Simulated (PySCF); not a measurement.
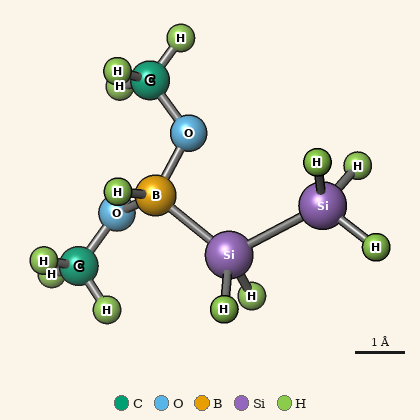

Figure 1. The starting structure (ball-and-stick view, seen at a tilt).

**Geometry relaxation, with input and output: C2H12BO2Si2 (charge −1)**

System: C2H12BO2Si2, charge −1.
Method: PBE0-D3(BJ)/ma-def2-SVP geometry optimisation, gas phase (PySCF 2.14.0).

### Input
```
{"job": {"xc": "PBE0", "basis": "ma-def2-SVP", "d3": "d3bj", "grid": 1, "kind": "geom"}, "charge": -1, "multiplicity": 1}
C     -2.783258    -0.157987     0.584191
O     -1.748799     0.565878     0.054400
B     -0.391589     0.251953     0.655622
O      0.607841     1.209894     0.115250
C      0.406034     2.544942     0.400069
Si     0.321152    -1.494598     0.022852
Si     2.573459    -1.491993    -0.453594
H     -2.878241    -0.014181     1.677415
H     -2.659573    -1.245920     0.416704
H     -3.722053     0.159352     0.109682
H      1.225275     3.126058    -0.044372
H      0.394721     2.731655     1.488811
H     -0.547866     2.910238    -0.007155
H      0.201784    -2.730890     0.878785
H     -0.260932    -2.117251    -1.210227
H      3.228154    -2.799738    -0.700692
H      3.462176    -0.969174     0.600725
H      3.036094    -0.759130    -1.644821
H     -0.480967     0.348072     1.889414
```

The first line tells a small driver script what to run in PySCF; the rest is the geometry in Å.

Launch command:
```bash
OMP_NUM_THREADS=1 python <driver script> task.json out
```

### What the program printed
```
step   0  E = -836.90317710  max force = 0.036547
step   1  E = -836.91189961  max force = 0.010613
step   2  E = -836.91183045  max force = 0.003990
step   3  E = -836.91225984  max force = 0.005087
step   4  E = -836.91226505  max force = 0.005327
step   5  E = -836.91241622  max force = 0.000463
step   6  E = -836.91245623  max force = 0.000283
step   7  E = -836.91250013  max force = 0.000259
step   8  E = -836.91254164  max force = 0.000402
step   9  E = -836.91257441  max force = 0.000359
step  10  E = -836.91262024  max force = 0.000367
step  11  E = -836.91264102  max force = 0.001038
step  12  E = -836.91264488  max force = 0.000965
step  13  E = -836.91270137  max force = 0.000891
step  14  E = -836.91273288  max force = 0.000188
step  15  E = -836.91275524  max force = 0.000456
step  16  E = -836.91277760  max force = 0.000431
step  17  E = -836.91278144  max force = 0.000160
optimisation converged
```

### Trajectory as extended XYZ (Å, eV, eV/Å), 12 of the 18 frames kept, from step=0 to step=17
```
19
Properties=species:S:1:pos:R:3:forces:R:3 step=0 energy=-22773.29541
C    -2.7833   -0.1580    0.5842    0.1848   0.1530  -0.0759
O    -1.7488    0.5659    0.0544    1.0020  -0.0933   0.2328
B    -0.3916    0.2520    0.6556   -0.6139   1.8793  -0.5994
O     0.6078    1.2099    0.1153   -0.3107  -0.5044   0.1264
C     0.4060    2.5449    0.4001    0.0127  -0.3611  -0.0421
Si    0.3211   -1.4946    0.0228   -0.1466  -1.2409  -0.0843
Si    2.5735   -1.4920   -0.4536    0.4361   0.0011  -0.0367
H    -2.8782   -0.0142    1.6774   -0.0948  -0.0127   0.2488
H    -2.6596   -1.2459    0.4167   -0.1056  -0.2678  -0.0161
H    -3.7220    0.1593    0.1097   -0.3107  -0.0335  -0.0593
H     1.2253    3.1261   -0.0444    0.1577   0.2355  -0.0655
H     0.3947    2.7317    1.4888   -0.0039   0.1130   0.2696
H    -0.5479    2.9102   -0.0072   -0.2395   0.1776  -0.0943
H     0.2018   -2.7309    0.8788    0.0703  -0.0728   0.3430
H    -0.2609   -2.1172   -1.2102   -0.1278   0.1011  -0.4201
H     3.2281   -2.7997   -0.7007   -0.0322  -0.6694  -0.0617
H     3.4622   -0.9692    0.6007    0.1730   0.3098   0.5724
H     3.0361   -0.7591   -1.6448   -0.0750   0.4423  -0.5326
H    -0.4810    0.3481    1.8894    0.0240  -0.1569   0.2952
19
Properties=species:S:1:pos:R:3:forces:R:3 step=2 energy=-22773.53088
C    -2.7685   -0.0384    0.3874   -0.0387  -0.0763   0.0243
O    -1.6659    0.6338   -0.0839    0.1277  -0.0359   0.2052
B    -0.4069    0.2879    0.5990    0.1134   0.0693  -0.1296
O     0.6619    1.2089    0.2301   -0.1452  -0.0165  -0.1166
C     0.4512    2.5279    0.5845   -0.0145   0.0275   0.0520
Si    0.2916   -1.6140    0.0045   -0.0038  -0.0113   0.0007
Si    2.6032   -1.5618   -0.4325   -0.0017  -0.0059   0.0015
H    -2.9082    0.0889    1.4854   -0.0082   0.0120  -0.0332
H    -2.7045   -1.1392    0.2118   -0.0143   0.0301  -0.0052
H    -3.6866    0.3190   -0.1161    0.0209   0.0289  -0.0373
H     1.2747    3.1548    0.1920    0.0059  -0.0150   0.0184
H     0.4180    2.6646    1.6909   -0.0024  -0.0089  -0.0400
H    -0.5017    2.9274    0.1805    0.0240  -0.0035   0.0015
H     0.1708   -2.7657    0.9903   -0.0058   0.0068  -0.0302
H    -0.2612   -2.2171   -1.2790    0.0122  -0.0044   0.0466
H     3.2199   -2.9209   -0.7000    0.0111   0.0639  -0.0004
H     3.4084   -0.9955    0.7092   -0.0128  -0.0270  -0.0442
H     2.9513   -0.7343   -1.6434    0.0036  -0.0339   0.0541
H    -0.5732    0.2484    1.8448   -0.0716   0.0000   0.0325
19
Properties=species:S:1:pos:R:3:forces:R:3 step=3 energy=-22773.54257
C    -2.7754   -0.1072    0.5172    0.0211   0.0200  -0.0184
O    -1.7176    0.6038    0.0057    0.2257  -0.0316   0.1009
B    -0.3902    0.3045    0.5812   -0.1559   0.0920  -0.2616
O     0.5981    1.2546    0.0896   -0.0879  -0.1102   0.0451
C     0.4022    2.5661    0.4782    0.0011  -0.0061  -0.0026
Si    0.3074   -1.6015   -0.0130    0.0359  -0.0129   0.0233
Si    2.6211   -1.5540   -0.4461    0.0016   0.0424   0.0210
H    -2.8782    0.0102    1.6193   -0.0067  -0.0006   0.0174
H    -2.6895   -1.2022    0.3262    0.0000  -0.0218  -0.0009
H    -3.7186    0.2328    0.0488   -0.0108  -0.0040   0.0062
H     1.2230    3.1948    0.0846    0.0098   0.0063   0.0008
H     0.3907    2.6761    1.5858   -0.0019   0.0019   0.0076
H    -0.5549    2.9806    0.1014   -0.0058   0.0085  -0.0016
H     0.1900   -2.7397    0.9890   -0.0070   0.0152  -0.0247
H    -0.2390   -2.2328   -1.2829   -0.0085   0.0058   0.0075
H     3.2691   -2.8934   -0.7170   -0.0125  -0.0153  -0.0040
H     3.4177   -0.9855    0.6980   -0.0018  -0.0012   0.0008
H     2.9753   -0.7172   -1.6445   -0.0015   0.0016  -0.0021
H    -0.4582    0.2839    1.8340    0.0054   0.0099   0.0854
19
Properties=species:S:1:pos:R:3:forces:R:3 step=5 energy=-22773.54682
C    -2.7805   -0.1145    0.5476   -0.0135  -0.0062   0.0048
O    -1.7323    0.6061    0.0312    0.0238   0.0102  -0.0116
B    -0.4042    0.2977    0.5682   -0.0155  -0.0196   0.0152
O     0.5846    1.2299    0.0556   -0.0040   0.0141  -0.0036
C     0.4253    2.5446    0.4498   -0.0050   0.0069   0.0018
Si    0.2924   -1.6072   -0.0252   -0.0044   0.0038  -0.0052
Si    2.6074   -1.5139   -0.4329   -0.0064  -0.0050   0.0035
H    -2.8714   -0.0092    1.6527    0.0051  -0.0023  -0.0027
H    -2.6913   -1.2078    0.3443    0.0023   0.0039   0.0016
H    -3.7314    0.2256    0.0947    0.0007  -0.0026   0.0049
H     1.2644    3.1524    0.0612   -0.0003  -0.0022  -0.0003
H     0.4142    2.6488    1.5582    0.0003  -0.0024  -0.0031
H    -0.5195    2.9887    0.0739    0.0046   0.0008   0.0006
H     0.1746   -2.7550    0.9625   -0.0023  -0.0027   0.0027
H    -0.2379   -2.2328   -1.3051    0.0073   0.0012  -0.0018
H     3.2663   -2.8486   -0.7059    0.0082   0.0051  -0.0019
H     3.3876   -0.9439    0.7215   -0.0049  -0.0015   0.0001
H     2.9597   -0.6680   -1.6253    0.0008  -0.0005   0.0013
H    -0.4371    0.2831    1.8301    0.0032  -0.0008  -0.0065
19
Properties=species:S:1:pos:R:3:forces:R:3 step=6 energy=-22773.54791
C    -2.7750   -0.1393    0.5919   -0.0090  -0.0076   0.0001
O    -1.7468    0.5937    0.0529    0.0145   0.0089  -0.0029
B    -0.4043    0.2982    0.5592    0.0039   0.0055  -0.0065
O     0.5638    1.2401    0.0230   -0.0075  -0.0100   0.0034
C     0.4032    2.5536    0.4202    0.0016   0.0015   0.0009
Si    0.2969   -1.6024   -0.0429    0.0022  -0.0001  -0.0048
Si    2.6147   -1.5022   -0.4324   -0.0033   0.0047   0.0048
H    -2.8404   -0.0389    1.6990    0.0049  -0.0016  -0.0011
H    -2.6790   -1.2308    0.3824   -0.0003   0.0019   0.0025
H    -3.7401    0.1920    0.1633   -0.0012   0.0000   0.0024
H     1.2399    3.1632    0.0290   -0.0028   0.0015   0.0005
H     0.3968    2.6554    1.5288    0.0001   0.0001  -0.0021
H    -0.5437    2.9975    0.0492   -0.0001  -0.0019   0.0009
H     0.1729   -2.7550    0.9389   -0.0037  -0.0006  -0.0030
H    -0.2201   -2.2220   -1.3314    0.0032   0.0021   0.0028
H     3.2859   -2.8315   -0.7026    0.0010   0.0040  -0.0005
H     3.3823   -0.9287    0.7289   -0.0049  -0.0019  -0.0026
H     2.9702   -0.6519   -1.6209    0.0023  -0.0020   0.0028
H    -0.4063    0.2850    1.8209   -0.0009  -0.0045   0.0026
19
Properties=species:S:1:pos:R:3:forces:R:3 step=8 energy=-22773.55023
C    -2.7520   -0.2064    0.7177    0.0109   0.0036  -0.0057
O    -1.7828    0.5649    0.1231   -0.0169  -0.0132   0.0104
B    -0.4026    0.2873    0.5242    0.0109   0.0181  -0.0103
O     0.5063    1.2586   -0.0609    0.0016  -0.0207  -0.0046
C     0.3351    2.5645    0.3563    0.0051  -0.0027   0.0008
Si    0.3042   -1.5887   -0.1380    0.0037   0.0050  -0.0030
Si    2.6344   -1.4478   -0.4143    0.0047   0.0034   0.0017
H    -2.7275   -0.1434    1.8290   -0.0037   0.0009   0.0030
H    -2.6527   -1.2881    0.4651   -0.0040  -0.0004  -0.0022
H    -3.7548    0.1183    0.3805    0.0003   0.0044  -0.0023
H     1.1471    3.1937   -0.0553   -0.0012   0.0024   0.0003
H     0.3633    2.6539    1.4654    0.0019   0.0015   0.0022
H    -0.6312    2.9948    0.0216   -0.0068  -0.0012   0.0036
H     0.1375   -2.7803    0.7888   -0.0013   0.0001  -0.0012
H    -0.1483   -2.1533   -1.4747   -0.0027   0.0033   0.0007
H     3.3526   -2.7566   -0.6605   -0.0056  -0.0042  -0.0001
H     3.3303   -0.8637    0.7857   -0.0014   0.0001   0.0022
H     3.0242   -0.5808   -1.5794    0.0057   0.0026  -0.0006
H    -0.3121    0.2500    1.7829   -0.0012  -0.0030   0.0054
19
Properties=species:S:1:pos:R:3:forces:R:3 step=9 energy=-22773.55113
C    -2.7394   -0.2409    0.7759    0.0098   0.0039  -0.0038
O    -1.8009    0.5492    0.1570   -0.0171  -0.0185   0.0106
B    -0.4032    0.2797    0.4976    0.0003   0.0037  -0.0007
O     0.4713    1.2711   -0.1044    0.0078   0.0023  -0.0076
C     0.2968    2.5679    0.3398    0.0023  -0.0034  -0.0007
Si    0.3094   -1.5743   -0.2106   -0.0033   0.0061  -0.0003
Si    2.6472   -1.4196   -0.3945    0.0085  -0.0025   0.0001
H    -2.6642   -0.2051    1.8861   -0.0037   0.0024   0.0022
H    -2.6484   -1.3157    0.4926   -0.0035   0.0004  -0.0019
H    -3.7576    0.0880    0.4931    0.0013   0.0029  -0.0020
H     1.0842    3.2157   -0.0902    0.0008   0.0013  -0.0010
H     0.3632    2.6404    1.4486    0.0038  -0.0007   0.0014
H    -0.6873    2.9882    0.0469   -0.0044   0.0012   0.0042
H     0.1075   -2.7957    0.6690    0.0018  -0.0005   0.0008
H    -0.0957   -2.0907   -1.5812   -0.0020   0.0014  -0.0010
H     3.3854   -2.7211   -0.6195   -0.0059  -0.0045  -0.0017
H     3.2890   -0.8372    0.8359    0.0001  -0.0005   0.0038
H     3.0767   -0.5421   -1.5374    0.0064   0.0048  -0.0021
H    -0.2627    0.2196    1.7518   -0.0027   0.0002   0.0000
19
Properties=species:S:1:pos:R:3:forces:R:3 step=11 energy=-22773.55294
C    -2.6647   -0.4139    0.9517   -0.0169  -0.0117   0.0061
O    -1.8602    0.4385    0.2363   -0.0062   0.0361  -0.0223
B    -0.4147    0.2802    0.3962   -0.0119  -0.0534   0.0491
O     0.2972    1.3712   -0.2414   -0.0023   0.0300   0.0079
C     0.0986    2.6192    0.3189    0.0018   0.0017   0.0023
Si    0.3696   -1.4747   -0.4516    0.0058  -0.0014  -0.0089
Si    2.7146   -1.3484   -0.3423    0.0036  -0.0102  -0.0001
H    -2.4240   -0.4190    2.0389    0.0043   0.0070  -0.0040
H    -2.5843   -1.4717    0.6095    0.0054   0.0030   0.0055
H    -3.7243   -0.1132    0.8405    0.0032  -0.0083  -0.0006
H     0.7570    3.3573   -0.1776   -0.0030   0.0003  -0.0014
H     0.3350    2.6302    1.4066    0.0019  -0.0038  -0.0084
H    -0.9485    2.9710    0.2123    0.0028  -0.0010  -0.0010
H     0.0706   -2.7823    0.2610    0.0068   0.0000   0.0046
H     0.1158   -1.8281   -1.9063    0.0040  -0.0117  -0.0095
H     3.4597   -2.6521   -0.5211    0.0039  -0.0001  -0.0060
H     3.1967   -0.8193    0.9819    0.0052  -0.0050   0.0038
H     3.3021   -0.4336   -1.3823    0.0006   0.0070  -0.0025
H    -0.1252    0.1660    1.6230   -0.0090   0.0216  -0.0145
19
Properties=species:S:1:pos:R:3:forces:R:3 step=12 energy=-22773.55305
C    -2.7016   -0.3866    0.8609   -0.0074  -0.0013   0.0020
O    -1.8531    0.4409    0.1669   -0.0134   0.0470   0.0083
B    -0.4188    0.2808    0.4127   -0.0268  -0.0496   0.0369
O     0.3294    1.3680   -0.1886    0.0164   0.0303  -0.0113
C     0.1203    2.6160    0.3677    0.0036  -0.0055  -0.0035
Si    0.3883   -1.4843   -0.3967    0.0186  -0.0078  -0.0040
Si    2.7371   -1.3635   -0.3452   -0.0049   0.0025  -0.0036
H    -2.5194   -0.3621    1.9590    0.0016   0.0009  -0.0033
H    -2.6112   -1.4538    0.5528    0.0061  -0.0076   0.0036
H    -3.7512   -0.0827    0.6840   -0.0003  -0.0092  -0.0015
H     0.7842    3.3548   -0.1204   -0.0039  -0.0011   0.0006
H     0.3423    2.6288    1.4585   -0.0024  -0.0049  -0.0049
H    -0.9256    2.9661    0.2461    0.0006  -0.0028  -0.0033
H     0.1160   -2.7769    0.3540   -0.0039   0.0047  -0.0007
H     0.1051   -1.8780   -1.8357    0.0067  -0.0099  -0.0101
H     3.4675   -2.6713   -0.5511    0.0059  -0.0022  -0.0037
H     3.2578   -0.8467    0.9694    0.0030  -0.0045   0.0044
H     3.3062   -0.4460   -1.3936   -0.0058   0.0025   0.0024
H    -0.2030    0.1734    1.6538    0.0064   0.0185  -0.0086
19
Properties=species:S:1:pos:R:3:forces:R:3 step=14 energy=-22773.55544
C    -2.6736   -0.4213    0.9347   -0.0063  -0.0054   0.0036
O    -1.8654    0.4265    0.2169    0.0096   0.0059  -0.0097
B    -0.4210    0.2846    0.4099   -0.0009  -0.0026  -0.0023
O     0.2920    1.3720   -0.2357   -0.0083  -0.0033   0.0059
C     0.0800    2.6258    0.3051    0.0009   0.0046   0.0059
Si    0.3903   -1.4783   -0.4044   -0.0029  -0.0006  -0.0063
Si    2.7378   -1.3454   -0.3485   -0.0016  -0.0053   0.0033
H    -2.4701   -0.3822    2.0287    0.0015   0.0007  -0.0011
H    -2.5555   -1.4879    0.6333    0.0036   0.0038   0.0028
H    -3.7357   -0.1523    0.7772    0.0016  -0.0021   0.0003
H     0.7298    3.3637   -0.2028   -0.0012  -0.0001  -0.0023
H     0.3174    2.6552    1.3923   -0.0007   0.0028  -0.0030
H    -0.9708    2.9647    0.1943    0.0011  -0.0012  -0.0019
H     0.1209   -2.7737    0.3421    0.0043  -0.0014   0.0023
H     0.1176   -1.8725   -1.8464    0.0003   0.0004   0.0043
H     3.4738   -2.6476   -0.5722    0.0038   0.0052  -0.0033
H     3.2569   -0.8446    0.9734    0.0006  -0.0028  -0.0021
H     3.3008   -0.4110   -1.3850   -0.0026   0.0020   0.0024
H    -0.1547    0.2023    1.6425   -0.0029  -0.0008   0.0010
19
Properties=species:S:1:pos:R:3:forces:R:3 step=15 energy=-22773.55605
C    -2.6612   -0.4507    0.9511   -0.0042  -0.0048  -0.0027
O    -1.8701    0.4016    0.2195   -0.0027   0.0111  -0.0017
B    -0.4230    0.2857    0.4092   -0.0076  -0.0235   0.0160
O     0.2698    1.3782   -0.2472    0.0058   0.0078  -0.0013
C     0.0422    2.6337    0.2835    0.0034  -0.0003   0.0015
Si    0.4065   -1.4733   -0.3969    0.0050   0.0025  -0.0044
Si    2.7531   -1.3273   -0.3466    0.0011  -0.0012   0.0014
H    -2.4573   -0.3914    2.0441    0.0023   0.0024   0.0003
H    -2.5222   -1.5190    0.6657    0.0004   0.0019   0.0019
H    -3.7284   -0.2049    0.7908    0.0007  -0.0010  -0.0001
H     0.6774    3.3763   -0.2359   -0.0021   0.0007  -0.0007
H     0.2864    2.6771    1.3686   -0.0008   0.0017  -0.0014
H    -1.0143    2.9558    0.1764   -0.0006  -0.0024  -0.0022
H     0.1495   -2.7702    0.3519    0.0016   0.0021   0.0027
H     0.1356   -1.8725   -1.8374   -0.0023  -0.0015  -0.0018
H     3.4964   -2.6210   -0.5917    0.0043   0.0008  -0.0027
H     3.2753   -0.8422    0.9800   -0.0004  -0.0011   0.0002
H     3.3066   -0.3746   -1.3713   -0.0016   0.0032   0.0002
H    -0.1522    0.2169    1.6420   -0.0024   0.0019  -0.0051
19
Properties=species:S:1:pos:R:3:forces:R:3 step=17 energy=-22773.55676
C    -2.6583   -0.4795    0.9527    0.0028   0.0029  -0.0029
O    -1.8710    0.3716    0.2151   -0.0050  -0.0003   0.0049
B    -0.4247    0.2764    0.4242   -0.0027  -0.0011   0.0082
O     0.2619    1.3698   -0.2385    0.0068  -0.0034  -0.0026
C     0.0030    2.6313    0.2625    0.0015  -0.0020  -0.0041
Si    0.4328   -1.4797   -0.3610    0.0063   0.0009  -0.0006
Si    2.7766   -1.2875   -0.3585    0.0017   0.0071  -0.0018
H    -2.4767   -0.3887    2.0474   -0.0004  -0.0001   0.0006
H    -2.4909   -1.5511    0.6970   -0.0015  -0.0026  -0.0016
H    -3.7271   -0.2610    0.7660   -0.0005   0.0003  -0.0006
H     0.6277    3.3753   -0.2676   -0.0010   0.0008   0.0022
H     0.2355    2.7045    1.3485   -0.0010  -0.0011   0.0021
H    -1.0587    2.9286    0.1377   -0.0019  -0.0012   0.0004
H     0.2182   -2.7690    0.4139   -0.0019   0.0015  -0.0010
H     0.1431   -1.9083   -1.7893   -0.0028  -0.0003  -0.0025
H     3.5412   -2.5589   -0.6506    0.0008  -0.0025   0.0000
H     3.3182   -0.8236    0.9680   -0.0005   0.0006   0.0012
H     3.2879   -0.2992   -1.3712   -0.0013   0.0001  -0.0006
H    -0.1684    0.2270    1.6603    0.0007   0.0003  -0.0014
```

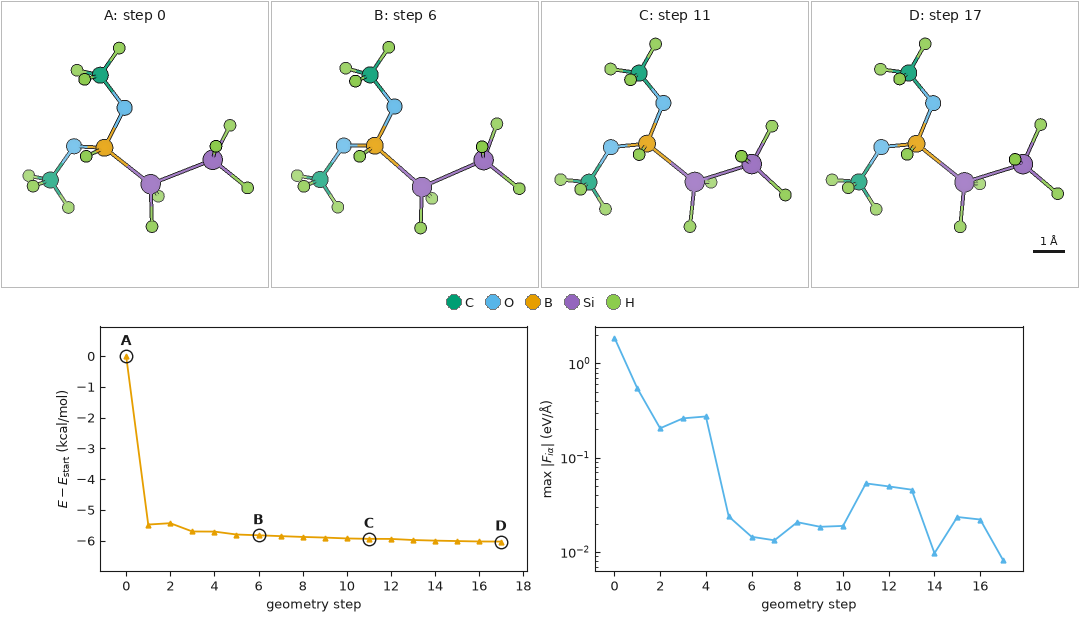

Figure 2. Frames of the relaxation (ball-and-stick view, seen at a tilt) above the curves, on which the letters mark them (steps are counted from 0).

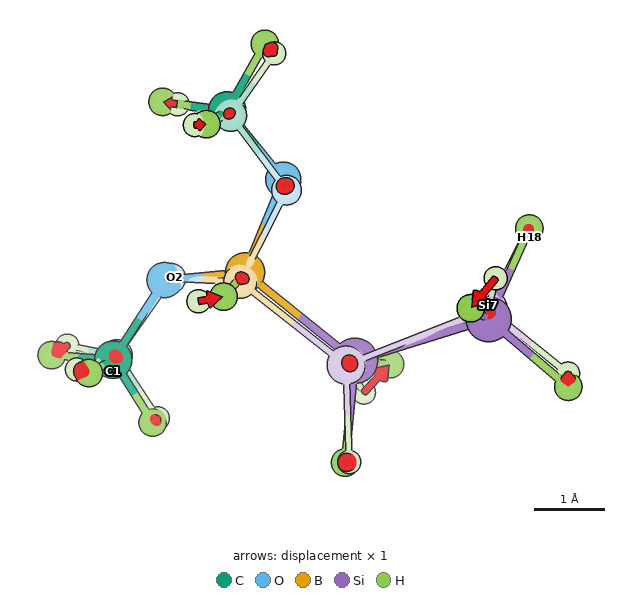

Figure 3. Start (faint) and end (solid) with the displacements as red arrows, at true length (ball-and-stick view, seen at a tilt). The two geometries are laid on each other by the best rigid fit. The largest move after the best rigid fit is that of H15, 0.65 Å. Largest moves by element: H 0.65 Å, O 0.40 Å, Si 0.36 Å, B 0.26 Å, C 0.26 Å. Distances before and after: B3–Si6 1.990 → 2.106 Å, O2–B3 1.517 → 1.464 Å, Si6–Si7 2.302 → 2.352 Å, B3–O4 1.486 → 1.451 Å. Among the angles that change: Si6–B3–H19 114.2° → 104.5°, H14–Si6–H15 95.5° → 102.3°, Si6–Si7–H18 118.4° → 113.1°. Over 17 geometry steps the energy falls by 6.03 kcal/mol. Largest force component: 1.9 eV/Å at the start, 0.0082 eV/Å at the end. (Atoms are counted from 1 in the order of the input.)

### Summary

```csv
quantity,value
outcome,converged
total energy,−836.912781 hartree
point group,C1
hardware,"1 CPU thread, shared host"
wall time,5.1 min
peak memory,0.83 GiB
```

Hardware used: one thread of Arm Neoverse V1. The machine was shared with other jobs.
